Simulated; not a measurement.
## Frequency calculation, with input and output: C3H9BrSn

- system: C3H9BrSn, SMILES [CH3][Sn]([CH3])([CH3])[Br]
- method: HF/STO-3G, RHF

The geometry was optimised with HF/STO-3G.

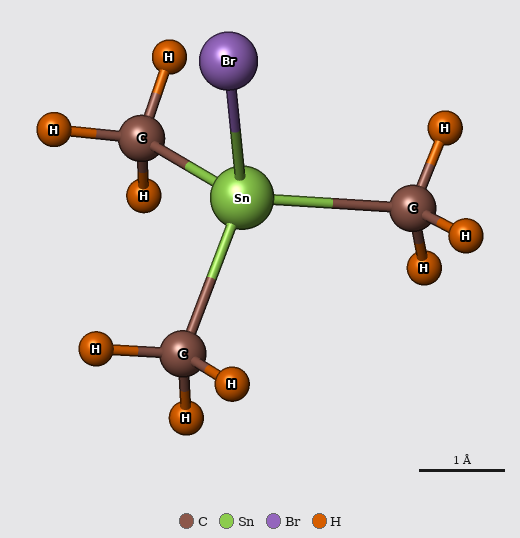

*The structure (ball-and-stick view, seen at a tilt). Sticks mark near contacts.*

### Input
```yaml
crystal:
  periodic: [false, false, false]
  atoms:
    - {symbol: C, position_ang: [-1.772054, 0.942033, 0.163318]}
    - {symbol: Sn, position_ang: [0.199853, 0.328486, -0.247845]}
    - {symbol: C, position_ang: [1.307537, 0.098050, 1.528059]}
    - {symbol: C, position_ang: [0.220418, -1.441250, -1.388681]}
    - {symbol: Br, position_ang: [1.269780, 2.087042, -1.574692]}
    - {symbol: H, position_ang: [-2.300985, 0.201522, 0.748972]}
    - {symbol: H, position_ang: [-1.799090, 1.867858, 0.722037]}
    - {symbol: H, position_ang: [-2.343461, 1.099125, -0.741595]}
    - {symbol: H, position_ang: [2.333793, -0.181236, 1.330953]}
    - {symbol: H, position_ang: [0.883953, -0.672081, 2.159396]}
    - {symbol: H, position_ang: [1.331494, 1.009181, 2.110569]}
    - {symbol: H, position_ang: [-0.237481, -2.261546, -0.851507]}
    - {symbol: H, position_ang: [1.226642, -1.748270, -1.640288]}
    - {symbol: H, position_ang: [-0.320419, -1.328914, -2.318695]}
basis:
  gaussian: {orbitals: STO-3G}
hamiltonian: {xc: hf}
phonons: {temperatures: {t_min: 298.15, t_max: 298.15, t_step: 1}}
```

Command:
```bash
dft run input.yaml --threads 1 --pin off --max-ram 3480MiB --events-out events.jsonl --progress --plain --runs-dir runs
```

### What the program printed
```
Functional definition: HF
  name "HF"
  exchange = exact_x
  correlation = 0
932 factors; integrals over basis functions are off by at most 1.2e-5 eV
mean field evaluation 1: about -234712.2905 eV, gradient 1.3e1 eV
mean field evaluation 2: about -234712.3928 eV, gradient 1.3e1 eV
mean field evaluation 4: about -234713.4087 eV, gradient 4.7e-1 eV
mean field evaluation 8: about -234713.4100 eV, gradient 6.3e-6 eV
mean field -234713.40995958 eV, -8625.5587215514 hartree, gradient 2.8e-5 eV, S^2 0.000000; 0 other end points of the search recorded, 0 dependent functions left out
the calculation of the forces begins
reference -234713.40995958 eV, -8625.5587215514 hartree; 56, 56 occupied and 13, 13 virtual orbitals, 932 factors
these checks for a lower state are left out or cut short: stability, starts, cluster_reference, orbital_swaps, neighbouring_geometries, increment
932 factors; integrals over basis functions are off by at most 1.2e-5 eV
mean field evaluation 16: about -234713.4098 eV, gradient 6.0e-7 eV
mean field -234713.40979083 eV, -8625.5587153496 hartree, gradient 6.0e-7 eV, S^2 0.000000; 0 other end points of the search recorded, 0 dependent functions left out
[... from here on the field's lines of each further geometry are left out, up to the last ...]
the calculation of the forces begins
reference -234713.40984780 eV, -8625.5587174435 hartree; 56, 56 occupied and 13, 13 virtual orbitals, 932 factors
these checks for a lower state are left out or cut short: stability, starts, cluster_reference, orbital_swaps, neighbouring_geometries, increment
932 factors; integrals over basis functions are off by at most 1.2e-5 eV
mean field -234713.40984622 eV, -8625.5587173851 hartree, gradient 6.0e-7 eV, S^2 0.000000; 0 other end points of the search recorded, 0 dependent functions left out
the calculation of the forces begins
reference -234713.40984622 eV, -8625.5587173851 hartree; 56, 56 occupied and 13, 13 virtual orbitals, 932 factors
Total energy: -234713.40995958 eV, -8625.5587215514 hartree
Atom 0 at    -1.772054     0.942033     0.163318 Å, force    -0.000494     0.000297     0.000008 eV/Å
Atom 1 at     0.199853     0.328486    -0.247845 Å, force    -0.000295    -0.000150     0.000215 eV/Å
Atom 2 at     1.307537     0.098050     1.528059 Å, force     0.000673     0.000221     0.000289 eV/Å
Atom 3 at     0.220418    -1.441250    -1.388681 Å, force     0.000336    -0.000300    -0.000666 eV/Å
Atom 4 at     1.269780     2.087042    -1.574692 Å, force    -0.000040    -0.000030     0.000078 eV/Å
Atom 5 at    -2.300985     0.201522     0.748972 Å, force     0.000038     0.000477    -0.000207 eV/Å
Atom 6 at    -1.799090     1.867858     0.722037 Å, force     0.000056    -0.000426    -0.000184 eV/Å
Atom 7 at    -2.343461     1.099125    -0.741595 Å, force     0.000259    -0.000213     0.000372 eV/Å
Atom 8 at     2.333793    -0.181236     1.330953 Å, force    -0.000528    -0.000054     0.000054 eV/Å
Atom 9 at     0.883953    -0.672081     2.159396 Å, force     0.000263     0.000393    -0.000034 eV/Å
Atom 10 at     1.331494     1.009181     2.110569 Å, force    -0.000099    -0.000435    -0.000262 eV/Å
Atom 11 at    -0.237481    -2.261546    -0.851507 Å, force     0.000115     0.000228    -0.000431 eV/Å
Atom 12 at     1.226642    -1.748270    -1.640288 Å, force    -0.000461     0.000050     0.000323 eV/Å
Atom 13 at    -0.320419    -1.328914    -2.318695 Å, force     0.000176    -0.000059     0.000446 eV/Å
Dipole moment:    -0.241806    -0.397490     0.299892 e Å
Vibrations: 74.48 76.06 76.12 137.27 137.28 174.79 174.80 176.12 317.22 609.10 625.22 625.22 894.16 922.53 922.58 980.52 985.43 985.46 1640.42 1640.42 1648.22 1859.04 1860.60 1860.61 1861.84 1861.85 1863.80 3563.16 3563.16 3563.20 3742.20 3742.20 3742.53 3746.98 3747.56 3747.56 cm⁻¹, zero-point energy 3.604823 eV
```

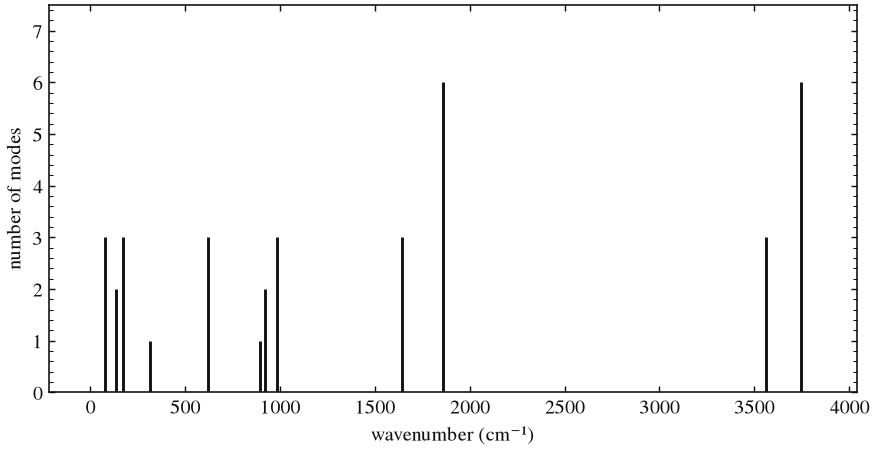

*Harmonic vibrational wavenumbers from the force constants; neighbouring modes closer than 17 cm⁻¹ are counted in one stick.*

36 modes from 74 to 3748 cm⁻¹, none imaginary.

### Results in brief

| quantity | value |
| --- | --- |
| outcome | converged |
| total energy | −8625.558722 hartree |
| basis functions | 69 |
| largest force | 0.001 eV/Å |
| zero-point energy | 0.132475 hartree |
| dipole moment | 2.66 D |
| wavenumbers, lowest and highest | 74 and 3748 cm⁻¹ |
| hardware | 1 thread of Arm Neoverse N1, 24 GiB of memory available, shared host |
| wall time | 7.4 min |
| peak memory | 0.19 GiB |
